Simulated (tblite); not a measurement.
**C5H11AlO: geometry relaxation**

The run: geometry relaxation of C5H11AlO, SMILES [AlH2][O]C1CCCC1. Method and program: GFN2-xTB geometry optimisation, gas phase (tblite 0.8.0).

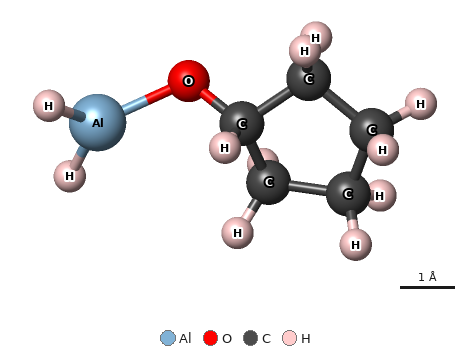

The structure as given in the input (ball-and-stick view, seen at a tilt). Sticks mark near contacts. Bond lengths as drawn: Al–H 1.59 Å, Al–O 1.87 Å, C–C 1.52 to 1.53 Å, C–H 1.10 to 1.13 Å and C–O 1.39 Å.

## Input file
```
{"job": {"kind": "relax", "xc": "GFN2-xTB", "basis": "xTB"}, "charge": 0, "multiplicity": 1}
Al     3.198700     0.069600    -0.047900
O      1.600100     0.315900     0.888200
C      0.498100     0.376300     0.040800
C     -0.679700     1.039200     0.750500
C     -1.929300     0.471400     0.103100
C     -1.538900    -0.875200    -0.506500
C     -0.022700    -1.005900    -0.340800
H      3.706800    -1.397800    -0.378600
H      4.019200     1.338800    -0.554000
H      0.688200     0.976600    -0.879700
H     -0.640400     2.138100     0.677300
H     -0.677700     0.740000     1.836000
H     -2.757000     0.361900     0.843900
H     -2.256100     1.160800    -0.715400
H     -2.058800    -1.695700     0.023300
H     -1.809000    -0.905800    -1.569400
H      0.197500    -1.726800     0.485000
H      0.452200    -1.375200    -1.274300
```

The first line tells a small driver script what to run in tblite; the rest is the geometry in Å.

Hardware: 1 CPU thread, shared host.

Launch command:
```bash
OMP_NUM_THREADS=1 python <driver script> task.json out
```

## What the program printed
```
step      E/eV     max force
  0    -585.04223    3.405
  1    -585.31873    2.399
  2    -585.47912    1.266
  3    -585.52754    0.814
  4    -585.59340    0.433
  5    -585.60853    0.417
  6    -585.62177    0.408
  7    -585.63393    0.346
  8    -585.65577    0.390
  9    -585.67666    0.388
 10    -585.70030    0.415
 11    -585.72935    0.483
 12    -585.76665    0.529
 13    -585.81203    0.609
 14    -585.86383    0.627
 15    -585.91214    0.603
 16    -585.94922    0.475
 17    -585.96814    0.417
 18    -585.97781    0.282
 19    -585.98540    0.203
 20    -585.99300    0.215
 21    -586.00145    0.223
 22    -586.01213    0.224
 23    -586.02249    0.238
 24    -586.03134    0.197
 25    -586.03899    0.187
 26    -586.04599    0.171
 27    -586.05187    0.164
 28    -586.05747    0.147
 29    -586.06322    0.161
 30    -586.06907    0.177
 31    -586.07481    0.161
 32    -586.08103    0.184
 33    -586.08914    0.204
 34    -586.10030    0.244
 35    -586.11325    0.260
 36    -586.12492    0.248
 37    -586.13500    0.212
 38    -586.14429    0.182
 39    -586.15147    0.211
 40    -586.15673    0.178
 41    -586.16110    0.270
 42    -586.16553    0.197
 43    -586.17067    0.111
 44    -586.17283    0.096
 45    -586.17445    0.121
 46    -586.17582    0.123
 47    -586.17720    0.101
 48    -586.17830    0.066
 49    -586.17915    0.054
 50    -586.17978    0.047
 51    -586.18028    0.049
 52    -586.18066    0.042
 53    -586.18090    0.026
 54    -586.18106    0.024
 55    -586.18118    0.021
 56    -586.18128    0.023
 57    -586.18137    0.019
 58    -586.18141    0.010
```

## Trajectory as extended XYZ (Å, eV, eV/Å), 6 of the 59 frames kept, from step=0 to step=58
```
18
Properties=species:S:1:pos:R:3:forces:R:3 step=0 energy=-585.04223
Al    3.1987    0.0696   -0.0479   -1.4970   0.2500   1.2600
O     1.6001    0.3159    0.8882    2.9760  -0.3270  -1.6210
C     0.4981    0.3763    0.0408   -0.7490   0.3810  -0.0840
C    -0.6797    1.0392    0.7505   -0.2750   0.1540   1.2340
C    -1.9293    0.4714    0.1031   -0.9370   0.6090  -0.3560
C    -1.5389   -0.8752   -0.5065   -0.2850  -0.4830   0.0080
C    -0.0227   -1.0059   -0.3408    0.1310  -0.9230  -0.0150
H     3.7068   -1.3978   -0.3786   -0.2000   0.5510   0.1020
H     4.0192    1.3388   -0.5540   -0.3550  -0.4910   0.1850
H     0.6882    0.9766   -0.8797    0.1830  -0.2920   0.1550
H    -0.6404    2.1381    0.6773    0.0440  -0.4340   0.1940
H    -0.6777    0.7400    1.8360    0.2620   0.3500  -0.8950
H    -2.7570    0.3619    0.8439    0.5280   0.2030  -0.6520
H    -2.2561    1.1608   -0.7154    0.0190  -0.4700   0.6660
H    -2.0588   -1.6957    0.0233    0.2290   0.3040  -0.4220
H    -1.8090   -0.9058   -1.5694   -0.0510  -0.1050   0.2830
H     0.1975   -1.7268    0.4850    0.0430   0.6050  -0.5970
H     0.4522   -1.3752   -1.2743   -0.0640   0.1190   0.5550
18
Properties=species:S:1:pos:R:3:forces:R:3 step=12 energy=-585.76665
Al    3.2987    0.0713    0.0926   -0.0920   0.0480  -0.5190
O     1.7143    0.3662    0.4332    0.3760   0.2340  -0.1250
C     0.4256    0.4024   -0.0795   -0.2050   0.0160  -0.0830
C    -0.6698    1.0086    0.8012    0.1500   0.0130   0.3040
C    -1.9369    0.4775    0.1216   -0.1910   0.2480  -0.0140
C    -1.5727   -0.8859   -0.5054   -0.0220  -0.1280   0.0040
C    -0.0561   -1.0168   -0.3501    0.0500  -0.2590   0.0210
H     3.7383   -1.4046   -0.2283    0.0960   0.4040   0.2920
H     4.0615    1.3455   -0.4024    0.1070  -0.3650   0.3140
H     0.4296    0.9536   -1.0385    0.0830  -0.0350   0.2210
H    -0.6065    2.1003    0.8231   -0.1200  -0.1180  -0.1190
H    -0.5783    0.6787    1.8460    0.0120  -0.1910  -0.3180
H    -2.7838    0.4045    0.8087    0.1630  -0.0290  -0.0220
H    -2.2207    1.1846   -0.6637   -0.0220  -0.1100   0.0260
H    -2.0955   -1.7075   -0.0118    0.0640   0.0780   0.0260
H    -1.8526   -0.9207   -1.5589   -0.0230   0.0850   0.0280
H     0.2181   -1.6353    0.5158   -0.1340   0.1330  -0.1630
H     0.4779   -1.4162   -1.2219   -0.2920  -0.0260   0.1260
18
Properties=species:S:1:pos:R:3:forces:R:3 step=23 energy=-586.02249
Al    3.3336    0.1433    0.0193    0.1150   0.0390   0.0730
O     1.7231    0.4670    0.0406    0.2220   0.0610   0.0620
C     0.3643    0.4206   -0.2506    0.1840  -0.0740   0.0760
C    -0.6305    0.9545    0.7829    0.1300   0.0540   0.0420
C    -1.9413    0.4842    0.1543   -0.0450   0.1160   0.0610
C    -1.6186   -0.8822   -0.4833   -0.1560  -0.0010  -0.0170
C    -0.1057   -1.0263   -0.3749   -0.0520  -0.0460  -0.0720
H     3.8734   -1.2966    0.0548   -0.0610   0.0100   0.0450
H     4.3293    1.2982   -0.1252   -0.0420   0.0580   0.0430
H     0.2095    0.9701   -1.1906   -0.0500  -0.1160   0.0040
H    -0.5830    2.0296    0.9315    0.0070   0.1130  -0.1300
H    -0.4663    0.4837    1.7528    0.0710  -0.0960  -0.0260
H    -2.7518    0.4374    0.8748   -0.0510  -0.0800   0.1000
H    -2.2306    1.1961   -0.6174   -0.0690   0.0240  -0.0540
H    -2.1372   -1.6918    0.0189   -0.0650  -0.1040   0.0610
H    -1.9148   -0.8886   -1.5283   -0.1200  -0.0270  -0.1010
H     0.1790   -1.5574    0.5385    0.0190   0.0810  -0.0760
H     0.3587   -1.5354   -1.2165   -0.0370  -0.0110  -0.0900
18
Properties=species:S:1:pos:R:3:forces:R:3 step=35 energy=-586.11325
Al    3.3770    0.2517    0.1451   -0.0250  -0.1360  -0.0130
O     1.7606    0.4120   -0.0898   -0.1600  -0.1620   0.1260
C     0.3936    0.3586   -0.3749   -0.1070   0.0790  -0.0020
C    -0.5403    0.9375    0.6952   -0.0920   0.1190  -0.0620
C    -1.9270    0.4895    0.2180    0.0480  -0.0730   0.0390
C    -1.6949   -0.8734   -0.4663    0.0290   0.0090   0.0430
C    -0.1716   -1.0637   -0.4859   -0.0020   0.0950  -0.1140
H     3.8752   -1.1907    0.3150    0.0730   0.0460   0.0440
H     4.3768    1.4190    0.1197   -0.0930   0.0230   0.0280
H     0.2530    0.8935   -1.3266   -0.1650  -0.0350   0.0800
H    -0.4636    2.0138    0.7947    0.0410   0.2070  -0.0500
H    -0.3052    0.4952    1.6634    0.0790  -0.0790  -0.0120
H    -2.6414    0.4033    1.0329    0.0430   0.0370   0.1370
H    -2.3391    1.2106   -0.4881    0.0910   0.0110  -0.0530
H    -2.1708   -1.6814    0.0853   -0.0200  -0.0290   0.0520
H    -2.1295   -0.8757   -1.4668    0.1620   0.0120  -0.0270
H     0.1534   -1.6307    0.3885    0.0480   0.0300  -0.0520
H     0.1850   -1.5628   -1.3777    0.0500  -0.1540  -0.1660
18
Properties=species:S:1:pos:R:3:forces:R:3 step=46 energy=-586.17582
Al    3.3269    0.2429    0.2576    0.0450  -0.0170  -0.0170
O     1.7463    0.2936   -0.1736    0.0090   0.0630  -0.0270
C     0.3873    0.3104   -0.4734   -0.0490   0.0040   0.0050
C    -0.4669    0.9527    0.6198   -0.0330   0.0310   0.0420
C    -1.8847    0.4848    0.2891   -0.0430   0.0090  -0.0030
C    -1.7264   -0.8714   -0.4305    0.0030  -0.0260   0.0000
C    -0.2182   -1.0902   -0.5971   -0.0010  -0.0370  -0.0200
H     3.9526   -1.1213    0.5565    0.0190  -0.0270   0.0190
H     4.1874    1.5147    0.3289   -0.0580  -0.0080   0.0010
H     0.2258    0.8573   -1.4112    0.1100   0.0180  -0.0510
H    -0.3727    2.0367    0.6254    0.0030   0.0410   0.0080
H    -0.1353    0.5786    1.5910   -0.0120  -0.0570  -0.0290
H    -2.4990    0.4039    1.1846    0.0120  -0.0170   0.0010
H    -2.3643    1.2054   -0.3751    0.0080  -0.0130   0.0160
H    -2.1787   -1.6828    0.1382    0.0120   0.0110   0.0050
H    -2.2143   -0.8429   -1.4056    0.0000   0.0100   0.0320
H     0.1873   -1.7104    0.2045   -0.0190   0.0370   0.0170
H     0.0382   -1.5557   -1.5475   -0.0070  -0.0200   0.0000
18
Properties=species:S:1:pos:R:3:forces:R:3 step=58 energy=-586.18141
Al    3.3228    0.2239    0.2639   -0.0070   0.0030   0.0020
O     1.7477    0.2964   -0.1855   -0.0010   0.0030   0.0000
C     0.3882    0.3173   -0.4920    0.0000  -0.0020  -0.0040
C    -0.4638    0.9565    0.6078   -0.0050  -0.0030  -0.0050
C    -1.8846    0.4855    0.2936    0.0010   0.0020   0.0050
C    -1.7275   -0.8701   -0.4267   -0.0020   0.0050   0.0030
C    -0.2205   -1.0843   -0.6069   -0.0050   0.0010   0.0000
H     3.9727   -1.1280    0.5835   -0.0040  -0.0020  -0.0030
H     4.1406    1.5187    0.3444    0.0010  -0.0030   0.0030
H     0.2513    0.8629   -1.4350    0.0010   0.0070   0.0030
H    -0.3702    2.0411    0.6285    0.0060  -0.0050  -0.0060
H    -0.1233    0.5620    1.5679   -0.0020   0.0020  -0.0030
H    -2.4845    0.3988    1.1980    0.0050  -0.0040   0.0030
H    -2.3774    1.2039   -0.3622    0.0060  -0.0010   0.0010
H    -2.1697   -1.6824    0.1482    0.0000   0.0010   0.0000
H    -2.2273   -0.8413   -1.3948    0.0010  -0.0090   0.0000
H     0.1895   -1.6915    0.2020   -0.0020   0.0040   0.0010
H     0.0273   -1.5632   -1.5528    0.0070   0.0020   0.0000
```

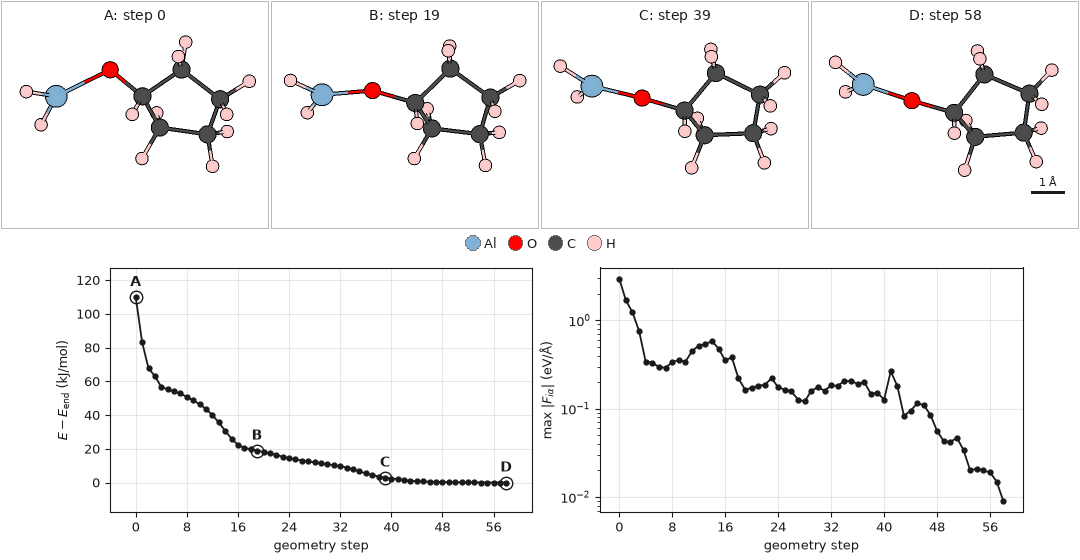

Frames of the relaxation (ball-and-stick view, seen at a tilt) above the curves, on which the letters mark them (steps are counted from 0).

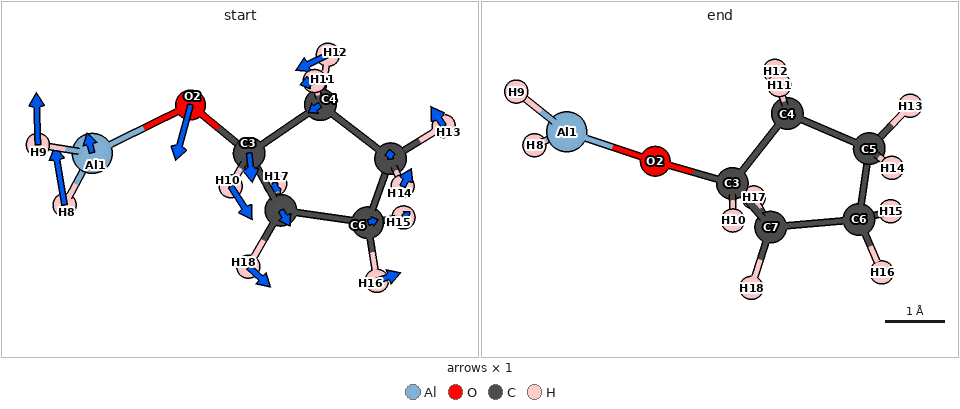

Before (left) and after (right) the relaxation, at one scale (ball-and-stick view, seen at a tilt). The blue arrows give the displacements, at true length. Over 58 geometry steps the energy falls by 109.9 kJ/mol. The largest force component goes from 3 to 0.009 eV/Å. The largest move after the best rigid fit is that of O2, 1.08 Å. By element the largest moves are O 1.08 Å, H 1.05 Å, C 0.55 Å, Al 0.38 Å. Distances before and after: Al1–O2 1.869 → 1.640 Å, Al1–H8 1.588 → 1.534 Å, C4–H12 1.126 → 1.092 Å, C5–H13 1.116 → 1.089 Å. Among the angles that change: Al1–O2–C3 112.2° → 176.4°, O2–C3–H10 113.0° → 108.5°, C4–C3–H10 106.3° → 109.9°. (Atoms are counted from 1 in the order of the input.)

## Key numbers

```tsv
quantity	value
outcome	converged
total energy	−586.1814 eV
wall time	0.62 s
peak memory	0.18 GiB
```

Hardware used: one thread of Arm Neoverse N1. The machine was shared with other jobs.
